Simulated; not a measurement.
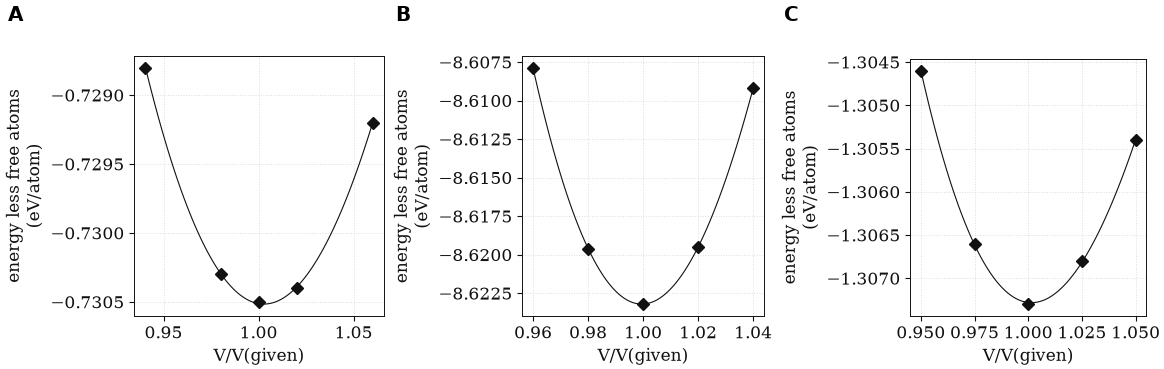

Each panel shows the energy less free atoms against V/V(given) for one of these solids: K, Fd-3m (No. 227), 111.7 Å³/atom; Na, Im-3m (No. 229), 37.0 Å³/atom; Ta, Pm-3m (No. 221), 20.6 Å³/atom.

Computed with an electronic-structure code: periodic Kohn-Sham DFT of a crystal at fixed atoms, scaled to the stated factor times the given cell; pressure positive in compression, energy less spherical unpolarised free atoms. Level: PBE.

> Match the panels to the solids.

A is K (energy less free atoms from −0.7305 eV/atom to −0.7288 eV/atom, V0 112 Å³/atom, B0 1.21 GPa); B is Ta (energy less free atoms from −8.6232 eV/atom to −8.6079 eV/atom, V0 20.59 Å³/atom, B0 142 GPa); C is Na (energy less free atoms from −1.3073 eV/atom to −1.3046 eV/atom, V0 37.01 Å³/atom, B0 7.77 GPa).

For Ta, limits of the calculation: no spin-orbit coupling on heavy atoms.

Timing: 15 timed runs behind this needed 1.8 to 18 s of wall time each (median 9.2 s), on one thread of Arm Neoverse V1 or Arm Neoverse V2. The hosts were shared, and the program was a development build.
